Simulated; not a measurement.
Run report: AlGa₃Sb₄, field-gradient calculation

AlGa₃Sb₄ (P-43m, 8 atoms in the cell), computed with DFT PBEsol, scalar-relativistic, plane waves, PAW, no spin polarisation.

It belongs to a series of runs on one base structure; here: field gradients and polarisation. Figures and captions count atoms from 1; the log counts them from 0 in places.

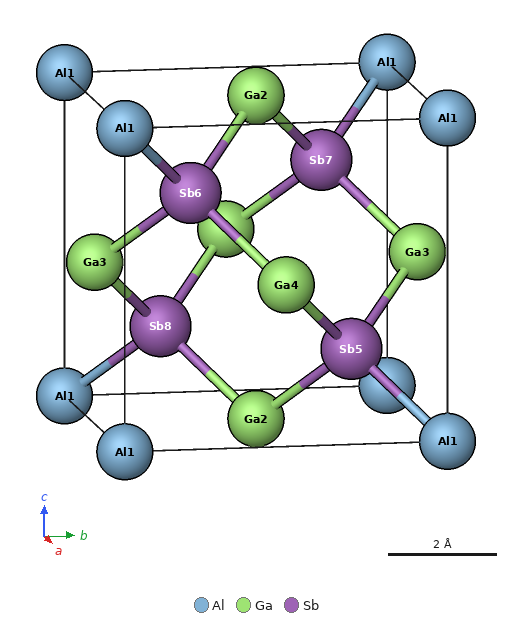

*The structure (ball-and-stick view of the cell of the calculation, seen slightly off an axis; atoms are numbered from 1 in the order of the input). An atom can appear more than once, as a periodic image.*

## Input
```yaml
crystal:
  lattice:
    - [6.1231983773, 0.0, 0.0]
    - [0.0, 6.1231983773, 0.0]
    - [0.0, 0.0, 6.1231983773]
  atoms:
    - { symbol: Al, position: [0.0, 0.0, 0.0] }
    - { symbol: Ga, position: [0.5, 0.5, 0.0] }
    - { symbol: Ga, position: [0.5, 0.0, 0.5] }
    - { symbol: Ga, position: [0.0, 0.5, 0.5] }
    - { symbol: Sb, position: [0.7492407436, 0.7492407436, 0.2507592564] }
    - { symbol: Sb, position: [0.7492407436, 0.2507592564, 0.7492407436] }
    - { symbol: Sb, position: [0.2507592564, 0.7492407436, 0.7492407436] }
    - { symbol: Sb, position: [0.2507592564, 0.2507592564, 0.2507592564] }
basis:
  ecutwfc: 420
kpoints:
  mp_grid: { grid: [6, 6, 6] }
hamiltonian:
  xc: pbesol
scf:
  occupations: { method: fixed }
output:
  forces: true
  stress: true
  eigenvalues: true
  efg: {}
  polarization: {}
checkpoint:
  read: start.run
  write: ck
  compress: false
  write_wavefunctions: false
  write_every: 100000
```

Hardware: 4 threads of Intel Xeon (Sapphire Rapids), 32 GiB of memory available, shared host.

Launch command:
```bash
dft run input.yaml --threads 4 --pin off --max-ram 12288MiB --backend cpu --events-out ev --progress --plain --runs-dir out
```

## The program's output
```
Sb: output.efg is read without spin–orbit coupling, which moves field gradients at and beside such atoms by some per cent and up to a factor of two; PAW files take it under magnetization.noncollinear and magnetization.spin_orbit
Engine: dft, x86_64-unknown-linux-gnu
Pseudopotentials: kind: paw
Pseudopotential: Al, paw, valence charge 3, recommended cutoff 420 eV (normal), Al.paw
Pseudopotential: Ga, paw, valence charge 13, recommended cutoff 420 eV (normal), Ga.paw
Pseudopotential: Sb, paw, valence charge 15, recommended cutoff 420 eV (normal), Sb.paw
Functional definition: PBEsol
  exchange = pbesol_x
  correlation = pbesol_c
Crystal: 8 atoms, lattice volume = 229.580 Å³
Basis set: ecut = 420 eV, 4457 PW (Γ), exchange–correlation on 90×90×90 points (8 copies of the dense FFT grid, shifted against one another)
Bands: 62, of which v1, the nominal top of the filled ones, is band 51 counted from 1 (50 counted from 0)
Symmetry: 24 space group operations
Space group: P-43m (ITA 215), of the structure as read, at distance tolerance 6.1e-5 Å
k-points: 20 of 216 (time reversal used)
Non-local potential: Al, projectors of the file, l = 0: 2, l = 1: 2, l = 2: 1
Non-local potential: Ga, projectors of the file, l = 0: 2, l = 1: 2, l = 2: 3, l = 3: 1
Non-local potential: Sb, projectors of the file, l = 0: 2, l = 1: 2, l = 2: 2, l = 3: 2
PAW form: soft (Blöchl's): semilocal exchange-correlation on the pseudo side does not see the compensation charge
PAW frozen core: Al, regenerated for the run's functional, and the local potential with it (the file was generated under x = pbe(κ = 0.804, μ = 0.2195149727645171), c = pbe(β = 0.06672455060314922))
PAW frozen core: Ga, regenerated for the run's functional, and the local potential with it (the file was generated under x = pbe(κ = 0.804, μ = 0.2195149727645171), c = pbe(β = 0.06672455060314922))
PAW frozen core: Sb, regenerated for the run's functional, and the local potential with it (the file was generated under x = pbe(κ = 0.804, μ = 0.2195149727645171), c = pbe(β = 0.06672455060314922))
PAW one-centre angular grid: Al, 110 points (default); XC on 64 Gauss nodes
PAW one-centre angular grid: Ga, 590 points (default); XC on 64 Gauss nodes
PAW one-centre angular grid: Sb, 590 points (default); XC on 64 Gauss nodes
Initial density: read from a saved state, or passed on in memory by an earlier SCF of this step, an earlier step, the calling program or the single point that the run made first
Stability of the state it starts from, as read at its close in the unpolarized treatment: not read negative (Ritz values of 1 − χ₀K, real part plus size of imaginary part, from 0.96 to 1.8, by its mixing steps under the symmetry group of the SCF that read it)
Initial wavefunctions: pseudopotential atomic-orbital guess
Functional: x = pbesol(κ = 0.804, μ = 0.12345679012345678), c = pbesol(β = 0.046)
iter 1 solved again at ethr=4.32e-7 eV; its pass at ethr=3.10e-3 eV (dr2=4.40e-4 eV) is discarded
SCF iter   1: F=—  HF=-37387.450004 eV  |F-HF|=—  |Δ(HF+E_count)|=         —  Δρ=8.26e-7  dr2=1.30e-9  ethr=4.32e-7  ⟨swp⟩=3.0  Hψ=7099  notcnv=0  defer=173
eigensolver tolerance schedule: the retry pair's looser diagonalisation over-reported the residual by 338974.54 of it (diagonalisation noise at an unbounded share of the residual, at the tolerance the schedule requests for it); recorded, not acted on — ethr = c·dr2/N_el stays at c = 1.0e-1
preconditioner: auto → Resta (q_TF=auto, 2.383 Å⁻¹)  ε∞=3.3  [insulator: Δε(μ)=0.282 eV  Ē_g=12.853 eV  n_scr=56 (ndim 8)  ℏωp=19.3 eV  f_vac=0.050  ε∞_Penn≈3.3]
SCF iter   2: F=—  HF=-37387.449982 eV  |F-HF|=—  |Δ(HF+E_count)|=   2.16e-5  Δρ=5.05e-7  dr2=5.02e-10  ethr=1.27e-12  ⟨swp⟩=14.3  Hψ=7366  notcnv=0
SCF iter   3: F=-37387.449982 eV  HF=-37387.449982 eV  |F-HF|=1.46e-10  |Δ(HF+E_count)|=  1.96e-10  Δρ=2.97e-7  dr2=1.74e-10  ethr=1.00e-12  ⟨swp⟩=1.1  Hψ=2748  notcnv=0
SCF 1 converged in 3 iterations: F = -37387.449982 eV  dr2 = 1.74e-10
  greatest PAW one-centre occupation: 0.996 electrons in one spin orbital (limit 2), on the Sb atom at site 7 (counted from 0), in its partial waves of l = 2
NSCF: frozen V_eff on 23 k-points
SCF converged after 3 iterations
Free energy (F): -37387.449982 eV
Harris-Foulkes:  -37387.449982 eV  (|F-HF|=1.46e-10)
Internal energy: -37387.449982 eV  (E = F + TS)
E sigma→0 (E₀):  -37387.449982 eV
Fermi energy:    7.192517 eV
--- Per-component energies (eV) ---
  E_band       = -1009.032061
  E_kinetic    = 1200.925016
  E_local      = -14115.461438  (includes V_loc(G=0)·N_el)
  E_nonlocal   = 2746.960085
  E_hartree    = 6483.813582
  E_xc         = -793.382697
  E_vxc        = -588.170368  (∫ρ·V_xc dr)
  E_paw        = -24305.596082  (= ΣΔE_a)
  E_vpaw       = -3220.912048  (= ΣTr[D̂ρ^β])
  E_aug_tail   = -0.000303  (compensation charges beyond the density's cutoff)
  E_ewald      = -8608.643645
  E_core_change = 3.935501  (= ΣΔE_core)
  E_smearing   = -0.000000  (= −TS)
  E_closure    = 0.000000  (closes the sum)
  Σ components = -37387.449982   (vs F -37387.449982, Δ=0.00e0)
--- Forces (eV/Å), atoms counted from 1 ---
  atom   1  Al    -0.00000000     0.00000000     0.00000000
  atom   2  Ga    -0.00000000     0.00000000     0.00000000
  atom   3  Ga    -0.00000000     0.00000000     0.00000000
  atom   4  Ga    -0.00000000     0.00000000    -0.00000000
  atom   5  Sb    -0.00069302    -0.00069302     0.00069302
  atom   6  Sb    -0.00069302     0.00069302    -0.00069302
  atom   7  Sb     0.00069302    -0.00069302    -0.00069302
  atom   8  Sb     0.00069302     0.00069302     0.00069302
  max |Σ_I F_I| component: 6.01e-17 eV/Å
--- Stress (GPa, compression-positive) ---
       -0.000900      -0.000000       0.000000
       -0.000000      -0.000900      -0.000000
        0.000000      -0.000000      -0.000900
  P = ⅓ Tr σ = -0.0009 GPa (-0.009 kbar)
--- PAW observables at the nuclei: V_zz in 10²¹ V/m², potentials from the cell's mean, atoms counted from 1 ---
  atom   1  Al V_zz =    +0.000000   η = 0.0000   by run symmetry: forbidden
            electrostatic potential = -1228.872512 V   contact ρ = none
  atom   2  Ga V_zz =    +0.012978   η = 0.0000   by run symmetry: allowed
            electrostatic potential = -4130.428605 V   contact ρ = none
  atom   3  Ga V_zz =    +0.012978   η = 0.0000   by run symmetry: allowed
            electrostatic potential = -4130.428605 V   contact ρ = none
  atom   4  Ga V_zz =    +0.012978   η = 0.0000   by run symmetry: allowed
            electrostatic potential = -4130.428605 V   contact ρ = none
  atom   5  Sb V_zz =    -6.299161   η = 0.0000   by run symmetry: allowed
            electrostatic potential = -8406.944787 V   contact ρ = none
  atom   6  Sb V_zz =    -6.299161   η = 0.0000   by run symmetry: allowed
            electrostatic potential = -8406.944787 V   contact ρ = none
  atom   7  Sb V_zz =    -6.299161   η = 0.0000   by run symmetry: allowed
            electrostatic potential = -8406.944787 V   contact ρ = none
  atom   8  Sb V_zz =    -6.299161   η = 0.0000   by run symmetry: allowed
            electrostatic potential = -8406.944787 V   contact ρ = none
--- Band table (eV; the first three rows and the last of 20) ---
  k-point 0: bands = ["-21.3710", "-21.3710", "-21.3668", "-21.3668", "-21.3668", "-21.3624", "-21.3624", "-21.3624", "-21.3534", "-21.3461", "-21.3461", "-21.3461", "-21.3393", "-21.3393", "-21.3393", "-21.3381", "-21.3381", "-21.3346", "-21.3346", "-21.3346", "-7.7587", "-7.7587", "-7.7587", "-7.7181", "-7.7181", "-7.7181", "-7.7011", "-7.7011", "-7.7011", "-7.6896", "-7.6858", "-7.6858", "-7.6757", "-7.6756", "-7.6756", "-4.1254", "-1.7854", "-1.7854", "-1.7854", "0.4630", "0.4630", "1.2168", "4.7103", "4.7103", "4.7103", "4.7195", "4.7195", "4.7195", "7.1925", "7.1925", "7.1925", "7.4741", "8.0125", "8.0125", "8.3616", "8.3616", "8.3616", "8.6464", "10.0503", "10.0503", "10.0503", "12.9980"]
  k-point 1: bands = ["-21.3707", "-21.3705", "-21.3671", "-21.3666", "-21.3666", "-21.3630", "-21.3626", "-21.3626", "-21.3529", "-21.3466", "-21.3462", "-21.3462", "-21.3392", "-21.3391", "-21.3391", "-21.3382", "-21.3379", "-21.3349", "-21.3349", "-21.3349", "-7.7576", "-7.7576", "-7.7573", "-7.7203", "-7.7177", "-7.7177", "-7.7029", "-7.7029", "-7.7015", "-7.6886", "-7.6855", "-7.6849", "-7.6763", "-7.6762", "-7.6756", "-4.0326", "-2.1142", "-1.7754", "-1.7754", "0.4962", "0.7436", "1.4270", "4.4614", "4.4891", "4.5473", "4.5473", "4.8172", "4.8172", "5.9947", "6.8626", "6.8626", "8.0338", "8.5095", "8.5249", "8.6694", "8.8099", "8.8099", "9.1243", "9.7945", "10.5062", "10.5062", "13.5232"]
  k-point 2: bands = ["-21.3699", "-21.3690", "-21.3678", "-21.3659", "-21.3659", "-21.3644", "-21.3631", "-21.3631", "-21.3517", "-21.3479", "-21.3462", "-21.3462", "-21.3391", "-21.3386", "-21.3386", "-21.3384", "-21.3373", "-21.3355", "-21.3355", "-21.3355", "-7.7552", "-7.7552", "-7.7538", "-7.7251", "-7.7165", "-7.7165", "-7.7073", "-7.7073", "-7.7021", "-7.6865", "-7.6847", "-7.6827", "-7.6783", "-7.6776", "-7.6756", "-3.7595", "-2.7259", "-1.7551", "-1.7551", "0.5674", "1.0077", "2.2203", "4.0571", "4.0985", "4.2690", "4.2690", "4.6777", "5.1167", "5.1167", "6.2203", "6.2203", "8.1692", "8.9450", "9.2672", "9.7293", "9.8401", "9.9385", "9.9385", "10.2220", "11.5073", "11.5073", "13.2113"]
  k-point 19: bands = ["-21.3670", "-21.3670", "-21.3670", "-21.3668", "-21.3668", "-21.3668", "-21.3641", "-21.3641", "-21.3497", "-21.3480", "-21.3480", "-21.3480", "-21.3383", "-21.3383", "-21.3373", "-21.3373", "-21.3373", "-21.3358", "-21.3358", "-21.3358", "-7.7557", "-7.7421", "-7.7421", "-7.7421", "-7.7160", "-7.7160", "-7.7160", "-7.7136", "-7.7136", "-7.6793", "-7.6793", "-7.6793", "-7.6785", "-7.6785", "-7.6785", "-2.6081", "-2.6081", "-2.6081", "-2.3744", "0.9090", "0.9090", "0.9090", "1.4891", "6.0907", "6.0907", "6.0909", "6.0909", "6.0909", "6.1355", "6.1355", "6.1355", "7.5812", "7.5812", "7.5812", "8.4289", "10.7657", "10.7657", "10.9301", "10.9301", "10.9301", "11.0062", "11.0062"]
--- Formal polarisation (Berry phase): one branch of a lattice of values; only differences between neighbouring runs are physical ---
  axis  mesh            electronic          ionic      p = total  spread (rad)  least overlap  resolved gap  δp at fixed H ≤   (phases in cycles; p mod 1; gap in eV; gap and δp judge the states as solved, not the mesh's step, its correction or the SCF's stop)
  b1    6×6×6           0.00000000    43.00000000    43.00000000      0.161847         0.7618        0.2816           2.6e-5
  b2    6×6×6           0.00000000    43.00000000    43.00000000      0.161847         0.7618        0.2816           2.6e-5
  b3    6×6×6           0.00000000    43.00000000    43.00000000      0.161847         0.7618        0.2816           2.6e-5
  quantum along a1:   0.02667125 e/Å² =    42.732051 µC/cm²
  quantum along a2:   0.02667125 e/Å² =    42.732051 µC/cm²
  quantum along a3:   0.02667125 e/Å² =    42.732051 µC/cm²
  P = (  1.14686367,   1.14686367,   1.14686367) e/Å² = ( 1837.478177,  1837.478177,  1837.478177) µC/cm²  (mod the quanta)
```

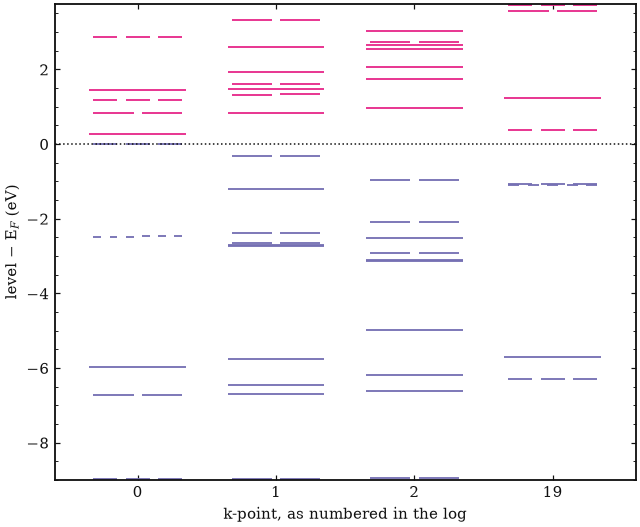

*Kohn–Sham levels near the Fermi level (dotted) at the few k-points that the log prints; levels within 0.02 eV of each other stand side by side.*

Among these points the highest filled and lowest empty levels are 0.28 eV apart, which is the gap on the mesh.

## Summary

```json
{"quantity": "outcome", "value": "converged"}
{"quantity": "space group (tolerance 0.01 Å)", "value": "P-43m (215)"}
{"quantity": "electrons treated", "value": "102"}
{"quantity": "free energy", "value": "−37387.4500 eV"}
{"quantity": "Fermi energy", "value": "7.193 eV"}
{"quantity": "gap on the k-point mesh", "value": "0.28 eV"}
{"quantity": "pressure", "value": "0.00 GPa"}
{"quantity": "field gradient V_zz (10²¹ V/m²)", "value": "Al 0.0000, Ga 0.0130, Ga 0.0130, Ga 0.0130, Sb −6.30, Sb −6.30, Sb −6.30, Sb −6.30"}
{"quantity": "largest force (length of the vector)", "value": "0.001 eV/Å"}
{"quantity": "wall time", "value": "23 s (CPU time 83 s)"}
{"quantity": "peak memory", "value": "1.5 GiB"}
```

## Notes

Warnings of the run: the field gradients leave out spin–orbit coupling.
